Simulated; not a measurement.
# RuCl2: a trial structure relaxed, part 2 of 4

Aim: relax RuCl2 from this start, cadmium chloride type (R-3m, No. 166), and see where it ends.

DFT PBE, scalar-relativistic, plane waves, PAW.

## Step 3: Rough relaxation on the coarse mesh

input.yaml reads:

```yaml
crystal:
  lattice:
    - [1.8569772443, 1.0721263119, 5.6085463165]
    - [-1.8569772443, 1.0721263119, 5.6085463165]
    - [0.0, -2.1442526238, 5.6085463165]
  atoms:
    - { symbol: Ru, position: [0.0, 0.0, 0.0] }
    - { symbol: Cl, position: [0.75, 0.75, 0.75] }
    - { symbol: Cl, position: [0.25, 0.25, 0.25] }
basis:
  ecutwfc: 420
kpoints:
  mp_grid: { grid: [6, 6, 6] }
hamiltonian:
  xc: pbe
scf:
  occupations: { method: gaussian, width: 0.1 }
  lower_state_search: "off"
output:
  forces: true
  stress: true
  eigenvalues: true
relax:
  adjacent_minimum: "off"
  f_tol: 0.04
  max_steps: 70
  cell: { stress_tol: 0.4 }
```

The run is started by

```bash
> dft run input.yaml --threads 1 --pin off --max-ram 2560MiB --backend cpu --events-out ev --progress --plain --runs-dir out
```

Standard output:

```text
Warning: RAYON_NUM_THREADS=1 ignored (pool sized by the plan → 1); use --threads N
basis.fft_grid_basis auto: the FFT boxes are laid along the combinations [[1, 0, -1], [0, 1, -1], [0, 0, 1]] of the cell's own vectors, 3.714, 3.714 and 6.004 Å long. The dense box has 25×25×45 points. Along the cell's own vectors, as sized, it would have 45×45×45, 3.24 times as many. Of the 12 symmetry operations that the crystal satisfies within crystal.symmetry.tolerance (time reversal apart; of a slab, those that keep its plane) the dense box along the cell's own vectors carries 12, and the one as laid loses 8 of those. basis.fft_grid_basis: typed keeps the cell's own vectors: state it where this run's energies or levels are differenced outside the engine with another run's, or held beside a run that keeps those vectors.
Engine: dft, aarch64-unknown-linux-gnu
Pseudopotentials: kind: paw
Pseudopotential: Ru, paw, valence charge 16, recommended cutoff 420 eV (normal), Ru.paw
Pseudopotential: Cl, paw, valence charge 7, recommended cutoff 420 eV (normal), Cl.paw
Functional definition: PBE
  parameter kappa = 0.804
  parameter beta = 0.06672455060314922
  exchange = pbe_x(kappa = kappa, mu = beta*pi^2/3)
  correlation = pbe_c(beta = beta)
Crystal: 3 atoms, lattice volume = 66.997 Å³
Basis set: ecut = 420 eV, 1297 PW (Γ), FFT grids on a1−a3, a2−a3, a3, exchange–correlation on 50×50×90 points (8 copies of the dense FFT grid, shifted against one another)
Bands: 19, of which v1, the nominal top of the filled ones, is band 15 counted from 1 (14 counted from 0)
Symmetry: 12 space group operations
Space group: R-3m (ITA 166), of the structure as read, at distance tolerance 4.1e-5 Å
k-points: 32 of 216
Non-local potential: Ru, projectors of the file, l = 0: 3, l = 1: 2, l = 2: 2, l = 3: 1
Non-local potential: Cl, projectors of the file, l = 0: 2, l = 1: 2, l = 2: 2
PAW form: soft (Blöchl's): semilocal exchange-correlation on the pseudo side does not see the compensation charge
PAW one-centre angular grid: Ru, 590 points (default); XC on 64 Gauss nodes
PAW one-centre angular grid: Cl, 110 points (default); XC on 64 Gauss nodes
Initial density: superposition of atomic densities (neutral atoms: chi_scale 0, normalization atom), corrected by the library's trained network
Initial wavefunctions: pseudopotential atomic-orbital guess
Functional: x = pbe(κ = 0.804, μ = 0.2195149727645171), c = pbe(β = 0.06672455060314922)
SCF iter   1: F=—  HF=-8037.995662 eV  |F-HF|=—  |Δ(HF+E_count)|=         —  Δρ=2.31e-3  dr2=1.82e-3  ethr=1.77e-3  ⟨swp⟩=6.0  Hψ=2861  notcnv=0
preconditioner: auto → none  [insulator: Δε(μ)=0.787 eV  Ē_g=8.999 eV  σ=0.100 eV  W_gap=1.00  n_scr=16 (ndim 8)  ℏωp=21.3 eV  f_vac=0.074  D(μ)=0.00/eV (n_scr^D=0)  ε∞_Penn≈6.6]
SCF iter   2: F=—  HF=-8037.998084 eV  |F-HF|=—  |Δ(HF+E_count)|=   2.42e-3  Δρ=1.12e-3  dr2=3.08e-4  ethr=6.05e-6  ⟨swp⟩=2.8  Hψ=1382  notcnv=0
SCF iter   3: F=—  HF=-8037.998389 eV  |F-HF|=—  |Δ(HF+E_count)|=   3.06e-4  Δρ=5.32e-4  dr2=5.25e-5  ethr=1.03e-6  ⟨swp⟩=2.0  Hψ=1082  notcnv=0
SCF iter   4: F=—  HF=-8037.998524 eV  |F-HF|=—  |Δ(HF+E_count)|=   1.35e-4  Δρ=1.24e-4  dr2=1.37e-5  ethr=1.75e-7  ⟨swp⟩=2.0  Hψ=1088  notcnv=0
SCF iter   5: F=—  HF=-8037.998526 eV  |F-HF|=—  |Δ(HF+E_count)|=   1.95e-6  Δρ=8.20e-5  dr2=8.04e-6  ethr=4.57e-8  ⟨swp⟩=2.2  Hψ=883  notcnv=0
SCF iter   6: F=—  HF=-8037.998525 eV  |F-HF|=—  |Δ(HF+E_count)|=   9.15e-7  Δρ=2.65e-5  dr2=6.24e-7  ethr=2.68e-8  ⟨swp⟩=2.0  Hψ=650  notcnv=0
SCF iter   7: F=-8037.998525 eV  HF=-8037.998525 eV  |F-HF|=8.38e-9  |Δ(HF+E_count)|=   9.69e-8  Δρ=7.28e-6  dr2=2.68e-8  ethr=3.33e-10  ⟨swp⟩=3.0  Hψ=2396  notcnv=0
SCF 1 converged in 7 iterations: F = -8037.998525 eV  dr2 = 2.68e-8
relax step   1: F+E_penalty+E_count = -8037.99852518 eV  Δ(F+E_penalty+E_count) = +0.000e0 eV  max|allowed force component| = 1.770e0 eV/Å  Δτ_max = 0.0000 Å  P = -9.476 GPa  Ω = 66.997 Å³  (7 SCF iters, dr2 threshold 1.00e-7 eV, accepted)
Crystal: 3 atoms, lattice volume = 64.502 Å³
Basis set: ecut = 420 eV, 1237 PW (Γ), FFT grids on a1−a3, a2−a3, a3, exchange–correlation on 50×50×90 points (8 copies of the dense FFT grid, shifted against one another)
Initial density: handed on by an earlier stage of this run
Initial wavefunctions: those handed on with the density
iter 1 solved again at ethr=3.50e-4 eV; its pass at ethr=3.10e-3 eV (dr2=1.05e-1 eV) is discarded
SCF iter   1: F=—  HF=-8038.514142 eV  |F-HF|=—  |Δ(HF+E_count)|=         —  Δρ=1.77e-2  dr2=1.05e-1  ethr=3.50e-4  ⟨swp⟩=1.0  Hψ=4030  notcnv=0
preconditioner: auto → none  [insulator: Δε(μ)=1.188 eV  Ē_g=9.802 eV  σ=0.100 eV  W_gap=1.00  n_scr=16 (ndim 8)  ℏωp=21.7 eV  f_vac=0.136  D(μ)=0.00/eV (n_scr^D=0)  ε∞_Penn≈5.9]
SCF iter   2: F=—  HF=-8038.490585 eV  |F-HF|=—  |Δ(HF+E_count)|=   2.36e-2  Δρ=6.60e-3  dr2=1.32e-2  ethr=3.49e-4  ⟨swp⟩=2.0  Hψ=1024  notcnv=0
SCF iter   3: F=—  HF=-8038.489999 eV  |F-HF|=—  |Δ(HF+E_count)|=   5.86e-4  Δρ=3.74e-3  dr2=8.01e-3  ethr=4.39e-5  ⟨swp⟩=2.5  Hψ=1192  notcnv=0
SCF iter   4: F=—  HF=-8038.489599 eV  |F-HF|=—  |Δ(HF+E_count)|=   4.00e-4  Δρ=2.01e-3  dr2=3.83e-3  ethr=2.67e-5  ⟨swp⟩=2.2  Hψ=911  notcnv=0
SCF iter   5: F=—  HF=-8038.488962 eV  |F-HF|=—  |Δ(HF+E_count)|=   6.37e-4  Δρ=5.81e-4  dr2=1.95e-4  ethr=1.28e-5  ⟨swp⟩=2.1  Hψ=720  notcnv=0
SCF iter   6: F=—  HF=-8038.488955 eV  |F-HF|=—  |Δ(HF+E_count)|=   7.01e-6  Δρ=1.14e-4  dr2=4.69e-6  ethr=6.51e-7  ⟨swp⟩=2.1  Hψ=730  notcnv=0
SCF iter   7: F=-8038.488956 eV  HF=-8038.488956 eV  |F-HF|=1.05e-8  |Δ(HF+E_count)|=   1.32e-6  Δρ=1.63e-5  dr2=7.86e-8  ethr=1.00e-9  ⟨swp⟩=4.1  Hψ=2960  notcnv=0
SCF 2 converged in 7 iterations: F = -8038.488956 eV  dr2 = 7.86e-8
relax step   2: F+E_penalty+E_count = -8038.48895649 eV  Δ(F+E_penalty+E_count) = -4.904e-1 eV  max|allowed force component| = 1.202e-1 eV/Å  Δτ_max = 0.1935 Å  P = -1.582 GPa  Ω = 64.502 Å³  energy of the carried Pulay correction = +3.619e-4 eV  (7 SCF iters, dr2 threshold 3.00e-7 eV, accepted)
Crystal: 3 atoms, lattice volume = 64.100 Å³
Basis set: ecut = 420 eV, 1225 PW (Γ), FFT grids on a1−a3, a2−a3, a3, exchange–correlation on 50×50×90 points (8 copies of the dense FFT grid, shifted against one another)
iter 1 solved again at ethr=1.65e-5 eV; its pass at ethr=3.10e-3 eV (dr2=4.94e-3 eV) is discarded
SCF iter   1: F=—  HF=-8038.510273 eV  |F-HF|=—  |Δ(HF+E_count)|=         —  Δρ=4.52e-3  dr2=5.09e-3  ethr=1.65e-5  ⟨swp⟩=2.8  Hψ=4073  notcnv=0
preconditioner: auto → none  [insulator: Δε(μ)=1.230 eV  Ē_g=10.010 eV  σ=0.100 eV  W_gap=1.00  n_scr=16 (ndim 8)  ℏωp=21.8 eV  f_vac=0.159  D(μ)=0.00/eV (n_scr^D=0)  ε∞_Penn≈5.7]
SCF iter   2: F=—  HF=-8038.511324 eV  |F-HF|=—  |Δ(HF+E_count)|=   1.05e-3  Δρ=2.73e-3  dr2=3.87e-3  ethr=1.65e-5  ⟨swp⟩=2.6  Hψ=977  notcnv=0
SCF iter   3: F=—  HF=-8038.510985 eV  |F-HF|=—  |Δ(HF+E_count)|=   3.38e-4  Δρ=1.74e-3  dr2=1.06e-3  ethr=1.29e-5  ⟨swp⟩=2.2  Hψ=876  notcnv=0
SCF iter   4: F=—  HF=-8038.511059 eV  |F-HF|=—  |Δ(HF+E_count)|=   7.34e-5  Δρ=8.10e-4  dr2=2.01e-4  ethr=3.54e-6  ⟨swp⟩=1.0  Hψ=609  notcnv=0
SCF iter   5: F=—  HF=-8038.511098 eV  |F-HF|=—  |Δ(HF+E_count)|=   3.94e-5  Δρ=1.96e-4  dr2=9.23e-6  ethr=6.69e-7  ⟨swp⟩=2.1  Hψ=732  notcnv=0
SCF iter   6: F=-8038.511102 eV  HF=-8038.511102 eV  |F-HF|=6.19e-8  |Δ(HF+E_count)|=   3.81e-6  Δρ=2.66e-5  dr2=1.38e-7  ethr=1.00e-9  ⟨swp⟩=4.9  Hψ=3405  notcnv=0
SCF 3 converged in 6 iterations: F = -8038.511102 eV  dr2 = 1.38e-7
relax step   3: F+E_penalty+E_count = -8038.51110201 eV  Δ(F+E_penalty+E_count) = -2.215e-2 eV  max|allowed force component| = 1.219e-1 eV/Å  Δτ_max = 0.0262 Å  P = +1.056 GPa  Ω = 64.100 Å³  energy of the carried Pulay correction = +4.214e-4 eV  (6 SCF iters, dr2 threshold 3.00e-7 eV, accepted)
Crystal: 3 atoms, lattice volume = 65.545 Å³
Basis set: ecut = 420 eV, 1261 PW (Γ), FFT grids on a1−a3, a2−a3, a3, exchange–correlation on 50×50×90 points (8 copies of the dense FFT grid, shifted against one another)
iter 1 solved again at ethr=1.07e-5 eV; its pass at ethr=3.10e-3 eV (dr2=3.22e-3 eV) is discarded
SCF iter   1: F=—  HF=-8038.518711 eV  |F-HF|=—  |Δ(HF+E_count)|=         —  Δρ=2.85e-3  dr2=3.21e-3  ethr=1.07e-5  ⟨swp⟩=2.0  Hψ=3987  notcnv=0
preconditioner: auto → none  [insulator: Δε(μ)=1.214 eV  Ē_g=9.960 eV  σ=0.100 eV  W_gap=1.00  n_scr=16 (ndim 8)  ℏωp=21.5 eV  f_vac=0.176  D(μ)=0.00/eV (n_scr^D=0)  ε∞_Penn≈5.7]
SCF iter   2: F=—  HF=-8038.519143 eV  |F-HF|=—  |Δ(HF+E_count)|=   4.31e-4  Δρ=2.05e-3  dr2=3.16e-3  ethr=1.07e-5  ⟨swp⟩=2.0  Hψ=894  notcnv=0
SCF iter   3: F=—  HF=-8038.518683 eV  |F-HF|=—  |Δ(HF+E_count)|=   4.59e-4  Δρ=1.17e-3  dr2=3.72e-4  ethr=1.05e-5  ⟨swp⟩=2.2  Hψ=818  notcnv=0
SCF iter   4: F=—  HF=-8038.518750 eV  |F-HF|=—  |Δ(HF+E_count)|=   6.70e-5  Δρ=4.24e-4  dr2=3.10e-5  ethr=1.24e-6  ⟨swp⟩=2.0  Hψ=741  notcnv=0
SCF iter   5: F=—  HF=-8038.518774 eV  |F-HF|=—  |Δ(HF+E_count)|=   2.34e-5  Δρ=8.21e-5  dr2=1.02e-6  ethr=1.03e-7  ⟨swp⟩=2.3  Hψ=967  notcnv=0
SCF iter   6: F=-8038.518775 eV  HF=-8038.518775 eV  |F-HF|=1.51e-8  |Δ(HF+E_count)|=   9.27e-7  Δρ=1.29e-5  dr2=2.98e-8  ethr=1.00e-9  ⟨swp⟩=6.2  Hψ=2851  notcnv=0
SCF 4 converged in 6 iterations: F = -8038.518775 eV  dr2 = 2.98e-8
relax step   4: F+E_penalty+E_count = -8038.51877485 eV  Δ(F+E_penalty+E_count) = -7.673e-3 eV  max|allowed force component| = 2.444e-2 eV/Å  Δτ_max = 0.0150 Å  P = +0.462 GPa  Ω = 65.545 Å³  energy of the carried Pulay correction = +2.089e-4 eV  (6 SCF iters, dr2 threshold 3.00e-7 eV, accepted)
Crystal: 3 atoms, lattice volume = 68.056 Å³
Basis set: ecut = 420 eV, 1305 PW (Γ), FFT grids on a1−a3, a2−a3, a3, exchange–correlation on 50×50×90 points (8 copies of the dense FFT grid, shifted against one another)
iter 1 solved again at ethr=5.21e-5 eV; its pass at ethr=3.10e-3 eV (dr2=1.56e-2 eV) is discarded
SCF iter   1: F=—  HF=-8038.525389 eV  |F-HF|=—  |Δ(HF+E_count)|=         —  Δρ=5.19e-3  dr2=1.53e-2  ethr=5.21e-5  ⟨swp⟩=2.0  Hψ=4001  notcnv=0
preconditioner: auto → none  [insulator: Δε(μ)=1.220 eV  Ē_g=9.917 eV  σ=0.100 eV  W_gap=1.00  n_scr=16 (ndim 8)  ℏωp=21.1 eV  f_vac=0.208  D(μ)=0.00/eV (n_scr^D=0)  ε∞_Penn≈5.5]
SCF iter   2: F=—  HF=-8038.525928 eV  |F-HF|=—  |Δ(HF+E_count)|=   5.40e-4  Δρ=4.00e-3  dr2=1.51e-2  ethr=5.11e-5  ⟨swp⟩=2.0  Hψ=916  notcnv=0
SCF iter   3: F=—  HF=-8038.523463 eV  |F-HF|=—  |Δ(HF+E_count)|=   2.47e-3  Δρ=2.06e-3  dr2=1.30e-3  ethr=5.02e-5  ⟨swp⟩=2.1  Hψ=806  notcnv=0
SCF iter   4: F=—  HF=-8038.523593 eV  |F-HF|=—  |Δ(HF+E_count)|=   1.30e-4  Δρ=8.77e-4  dr2=1.38e-4  ethr=4.33e-6  ⟨swp⟩=1.4  Hψ=903  notcnv=0
SCF iter   5: F=—  HF=-8038.523658 eV  |F-HF|=—  |Δ(HF+E_count)|=   6.52e-5  Δρ=1.39e-4  dr2=3.49e-6  ethr=4.62e-7  ⟨swp⟩=2.7  Hψ=1101  notcnv=0
SCF iter   6: F=-8038.523660 eV  HF=-8038.523660 eV  |F-HF|=1.81e-9  |Δ(HF+E_count)|=   2.18e-6  Δρ=1.73e-5  dr2=8.25e-8  ethr=1.00e-9  ⟨swp⟩=3.9  Hψ=3093  notcnv=0
SCF 5 converged in 6 iterations: F = -8038.523660 eV  dr2 = 8.25e-8
relax step   5: F+E_penalty+E_count = -8038.52365990 eV  Δ(F+E_penalty+E_count) = -4.885e-3 eV  max|allowed force component| = 1.315e-2 eV/Å  Δτ_max = 0.0397 Å  P = +0.142 GPa  Ω = 68.056 Å³  energy of the carried Pulay correction = -1.496e-4 eV  (6 SCF iters, dr2 threshold 3.00e-7 eV, accepted)
Crystal: 3 atoms, lattice volume = 69.002 Å³
Basis set: ecut = 420 eV, 1317 PW (Γ), FFT grids on a1−a3, a2−a3, a3, exchange–correlation on 50×50×90 points (8 copies of the dense FFT grid, shifted against one another)
iter 1 solved again at ethr=6.69e-6 eV; its pass at ethr=3.10e-3 eV (dr2=2.01e-3 eV) is discarded
SCF iter   1: F=—  HF=-8038.524251 eV  |F-HF|=—  |Δ(HF+E_count)|=         —  Δρ=1.91e-3  dr2=2.00e-3  ethr=6.69e-6  ⟨swp⟩=2.0  Hψ=3885  notcnv=0
preconditioner: auto → none  [insulator: Δε(μ)=1.219 eV  Ē_g=9.905 eV  σ=0.100 eV  W_gap=1.00  n_scr=16 (ndim 8)  ℏωp=21.0 eV  f_vac=0.216  D(μ)=0.00/eV (n_scr^D=0)  ε∞_Penn≈5.5]
SCF iter   2: F=—  HF=-8038.524347 eV  |F-HF|=—  |Δ(HF+E_count)|=   9.64e-5  Δρ=1.46e-3  dr2=1.99e-3  ethr=6.67e-6  ⟨swp⟩=2.0  Hψ=896  notcnv=0
SCF iter   3: F=—  HF=-8038.524023 eV  |F-HF|=—  |Δ(HF+E_count)|=   3.24e-4  Δρ=7.67e-4  dr2=1.73e-4  ethr=6.63e-6  ⟨swp⟩=2.1  Hψ=802  notcnv=0
SCF iter   4: F=—  HF=-8038.524042 eV  |F-HF|=—  |Δ(HF+E_count)|=   1.90e-5  Δρ=3.19e-4  dr2=1.83e-5  ethr=5.77e-7  ⟨swp⟩=2.0  Hψ=768  notcnv=0
SCF iter   5: F=—  HF=-8038.524050 eV  |F-HF|=—  |Δ(HF+E_count)|=   8.32e-6  Δρ=4.88e-5  dr2=4.24e-7  ethr=6.12e-8  ⟨swp⟩=2.4  Hψ=1024  notcnv=0
SCF iter   6: F=—  HF=-8038.524054 eV  |F-HF|=—  |Δ(HF+E_count)|=   3.72e-6  Δρ=7.11e-6  dr2=1.25e-8  ethr=1.41e-9  ⟨swp⟩=2.2  Hψ=1013  notcnv=0
SCF iter   7: F=-8038.524054 eV  HF=-8038.524054 eV  |F-HF|=2.06e-10  |Δ(HF+E_count)|=   3.57e-9  Δρ=1.22e-6  dr2=3.35e-10  ethr=6.40e-12  ⟨swp⟩=5.2  Hψ=2536  notcnv=0
SCF 6 converged in 7 iterations: F = -8038.524054 eV  dr2 = 3.35e-10
relax step   6: F+E_penalty+E_count = -8038.52405407 eV  Δ(F+E_penalty+E_count) = -3.942e-4 eV  max|allowed force component| = 3.640e-3 eV/Å  Δτ_max = 0.0141 Å  P = +0.034 GPa  Ω = 69.002 Å³  energy of the carried Pulay correction = -2.812e-4 eV  (7 SCF iters, accepted)
Initial wavefunctions: pseudopotential atomic-orbital guess (no wavefunctions were taken with the density)
iter 1 solved again at ethr=1.49e-7 eV; its pass at ethr=3.10e-3 eV (dr2=4.48e-5 eV) is discarded
SCF iter   1: F=—  HF=-8038.523004 eV  |F-HF|=—  |Δ(HF+E_count)|=         —  Δρ=4.17e-4  dr2=6.34e-6  ethr=1.49e-7  ⟨swp⟩=3.6  Hψ=4850  notcnv=0
preconditioner: auto → none  [insulator: Δε(μ)=1.218 eV  Ē_g=9.905 eV  σ=0.100 eV  W_gap=1.00  n_scr=16 (ndim 8)  ℏωp=21.0 eV  f_vac=0.215  D(μ)=0.00/eV (n_scr^D=0)  ε∞_Penn≈5.5]
SCF iter   2: F=—  HF=-8038.524659 eV  |F-HF|=—  |Δ(HF+E_count)|=   1.66e-3  Δρ=2.08e-4  dr2=2.01e-6  ethr=2.11e-8  ⟨swp⟩=2.3  Hψ=1030  notcnv=0
SCF iter   3: F=—  HF=-8038.525239 eV  |F-HF|=—  |Δ(HF+E_count)|=   5.80e-4  Δρ=8.40e-5  dr2=3.50e-6  ethr=6.70e-9  ⟨swp⟩=2.2  Hψ=1022  notcnv=0
SCF iter   4: F=—  HF=-8038.525302 eV  |F-HF|=—  |Δ(HF+E_count)|=   6.30e-5  Δρ=1.49e-5  dr2=7.61e-8  ethr=6.70e-9  ⟨swp⟩=2.1  Hψ=907  notcnv=0
SCF iter   5: F=—  HF=-8038.525305 eV  |F-HF|=—  |Δ(HF+E_count)|=   2.34e-6  Δρ=3.90e-6  dr2=2.04e-9  ethr=2.54e-10  ⟨swp⟩=2.0  Hψ=896  notcnv=0
SCF iter   6: F=-8038.525305 eV  HF=-8038.525305 eV  |F-HF|=4.22e-9  |Δ(HF+E_count)|=   1.29e-7  Δρ=1.05e-6  dr2=2.02e-10  ethr=6.40e-12  ⟨swp⟩=4.8  Hψ=2291  notcnv=0
SCF 7 converged in 6 iterations: F = -8038.525305 eV  dr2 = 2.02e-10
relax step   7: F+E_penalty+E_count = -8038.52530492 eV  Δ(F+E_penalty+E_count) = -1.251e-3 eV  max|allowed force component| = 3.564e-3 eV/Å  Δτ_max = 0.0000 Å  P = +0.084 GPa  Ω = 69.002 Å³  stress off target by 1.65e-1 GPa  SCF on the basis re-selected at this cell (its energy is not comparable with the rows above)  (6 SCF iters)
basis re-selected at this cell: Δ(F+E_penalty+E_count) = -1.251e-3 eV, ΔP = +0.049 GPa vs the last step (what re-selecting the basis moved, of the pressure what is left beyond the Pulay correction that the steps carried, after the strain that the cell walked since its last selection, with what the two solves' SCF thresholds leave and, on support functions, any second-order correction that the steps lacked; it is no measure of the basis error at this ecutwfc). This SCF's stress stands 1.65e-1 GPa from its target on what of the cell is left free (relax.cell.stress_tol is 4.00e-1 GPa) and its largest allowed force component is 3.56e-3 eV/Å (relax.f_tol is 4.00e-2 eV/Å): within both
SCF converged after 6 iterations
Free energy (F): -8038.525305 eV
Harris-Foulkes:  -8038.525305 eV  (|F-HF|=4.22e-9)
Internal energy: -8038.525305 eV  (E = F + TS)
E sigma→0 (E₀):  -8038.525305 eV
Fermi energy:    7.668225 eV
--- Per-component energies (eV) ---
  E_band       = -317.180627
  E_kinetic    = 838.358104
  E_local      = -3702.328085  (includes V_loc(G=0)·N_el)
  E_nonlocal   = 404.442585
  E_hartree    = 1420.693502
  E_xc         = -403.093287
  E_vxc        = -481.071791  (∫ρ·V_xc dr)
  E_paw        = -4781.201189  (= ΣΔE_a)
  E_vpaw       = -217.968349  (= ΣTr[D̂ρ^β])
  E_aug_tail   = 0.000013  (compensation charges beyond the density's cutoff)
  E_ewald      = -1815.396950
  E_smearing   = -0.000000  (= −TS)
  E_closure    = 0.000000  (closes the sum)
  Σ components = -8038.525305   (vs F -8038.525305, Δ=0.00e0)
--- Forces (eV/Å), atoms counted from 1 ---
  atom   1  Ru    -0.00000000     0.00000000     0.00000000
  atom   2  Cl     0.00000000    -0.00000000     0.00356401
  atom   3  Cl     0.00000000     0.00000000    -0.00356401
  max |Σ_I F_I| component: 8.67e-19 eV/Å
--- Stress (GPa, compression-positive) ---
        0.042784      -0.000000       0.000000
       -0.000000       0.042784      -0.000000
        0.000000      -0.000000       0.165322
  P = ⅓ Tr σ = 0.0836 GPa (0.836 kbar)
--- Band table (eV; the first three rows and the last of 32) ---
  k-point 0: bands = ["-64.9644", "-35.0454", "-35.0454", "-34.9333", "-10.3040", "-9.1728", "0.5153", "1.0527", "1.0527", "3.5771", "3.5771", "3.7144", "5.7938", "5.7938", "6.9310", "8.8851", "8.8851", "10.7429", "12.0571"]
  k-point 1: bands = ["-64.9638", "-35.0573", "-35.0482", "-34.9313", "-10.1175", "-9.2087", "0.7453", "0.9342", "1.1901", "2.5684", "3.1514", "3.8106", "5.9917", "6.2516", "7.0126", "8.3723", "8.7050", "11.6874", "13.1012"]
  k-point 2: bands = ["-64.9626", "-35.0812", "-35.0537", "-34.9272", "-9.7079", "-9.2863", "0.5382", "1.1058", "1.4468", "1.8226", "2.6413", "3.3577", "6.0076", "6.6164", "6.9398", "8.4175", "8.6941", "13.1423", "13.4906"]
  k-point 31: bands = ["-64.9644", "-35.0454", "-35.0454", "-34.9333", "-10.2686", "-9.2255", "0.8530", "1.0606", "1.0606", "3.1127", "3.5553", "3.5553", "5.7958", "5.7958", "6.9562", "8.9036", "8.9036", "12.0830", "12.4397"]
--- Relaxed structure (6 steps of the walk, 6 accepted, 1 SCFs on fresh bases) ---
  F+E_penalty+E_count = -8038.52530492 eV   max|allowed force component| = 3.564e-3 eV/Å   (the final SCF, on the basis selected at the relaxed cell)
  cell:  # Å, volume = 69.0016 Å³
    - [1.7998312400465726, 1.0391330509367869, 6.1490042915933865]
    - [-1.7998312400465726, 1.0391330509367869, 6.1490042915933865]
    - [3.587451004783077e-34, -2.0782661018735746, 6.1490042915933865]
  atoms:
    - { symbol: Ru, position: [-1.9287295386886746e-34, -3.772519206633764e-34, 4.334834739879523e-34] }
    - { symbol: Cl, position: [0.7328477637200157, 0.7328477637200157, 0.7328477637200157] }
    - { symbol: Cl, position: [0.2671522362799841, 0.2671522362799841, 0.26715223627998413] }
```

It took 18 s on 1 thread of Arm Neoverse V2, shared host; peak memory 0.34 GiB.

The steps of the relaxation:

```
step  E - E(step 1) (eV/cell)  largest force component (eV/Å)  pressure (GPa)  volume (Å³)
   1                   0.0000                          1.7705           -9.48        67.00
   2                  -0.4904                          0.1202           -1.58        64.50
   3                  -0.5126                          0.1219            1.06        64.10
   4                  -0.5202                          0.0244            0.46        65.55
   5                  -0.5251                          0.0131            0.14        68.06
   6                  -0.5255                          0.0036            0.03        69.00
   7                  -0.5268                          0.0036            0.08        69.00
```

Step 1 is the start. Step 7 repeats the geometry before it on a plane-wave basis chosen anew for that cell, so its energy need not be comparable with the rows above.

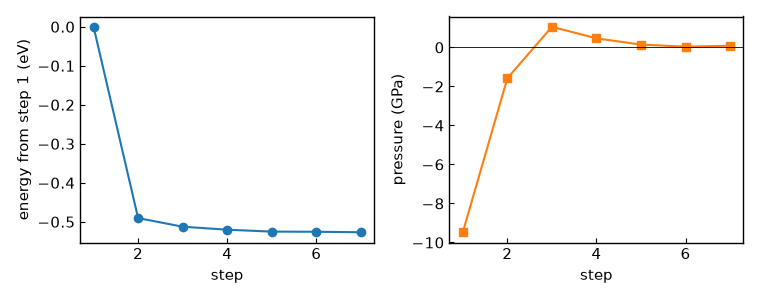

Energy and pressure along the relaxation.

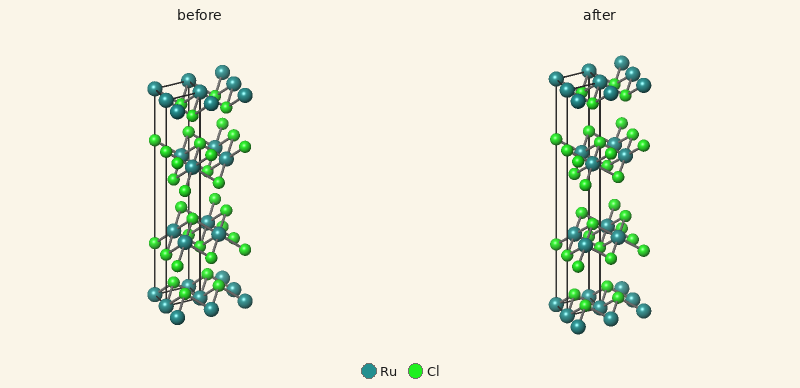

The structure before (left) and after (right) the relaxation, drawn at the same scale.

Lengths and angles in the start's conventional setting:

|  | before | after | change |
| --- | --- | --- | --- |
| a (Å) | 3.714 | 3.600 | -3.1 % |
| b (Å) | 3.714 | 3.600 | -3.1 % |
| c (Å) | 16.826 | 18.447 | +9.6 % |
| volume (Å³/atom) | 22.33 | 23.00 | +3.0 % |
| shortest distance (Å) | 2.562 | 2.410 | -5.9 % |
| space group (0.01 Å) | R-3m | R-3m | same |

Forces and stress were held to the start's 12 operations: a distortion of lower symmetry was not tested.

[end of part 2 of 4]
